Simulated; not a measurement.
# 2H-MoSe₂ 3 layers, 3R (AB): how its atoms lie

2H-MoSe₂ 3 layers, 3R (AB); a = 3.282 Å in the plane. This is the relaxed structure, by PBE with D3(BJ) dispersion.

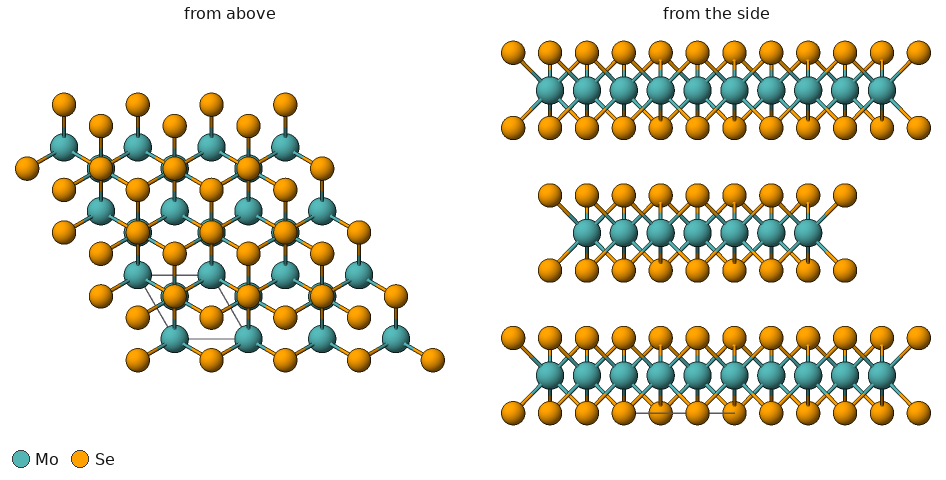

Three layers lie on one another. The gap between them, from the highest nuclei of one to the lowest of the next, measures 3.00 Å, and no bonds cross it. The closest atoms on its two sides are 3.55 Å apart. Around each Mo lie six Se, at the corners of a trigonal prism, 2.53 Å away. Seen from above, the lower neighbours of Mo hide right under the upper ones, as in any trigonal prism that stands upright.

Measured cost: 4.2 min on 4 threads of Arm Neoverse V1, shared host (cell relaxation, PBE-D3(BJ), MoSe2, 9 atoms, k-mesh 12×12×1, cutoff 420 eV).
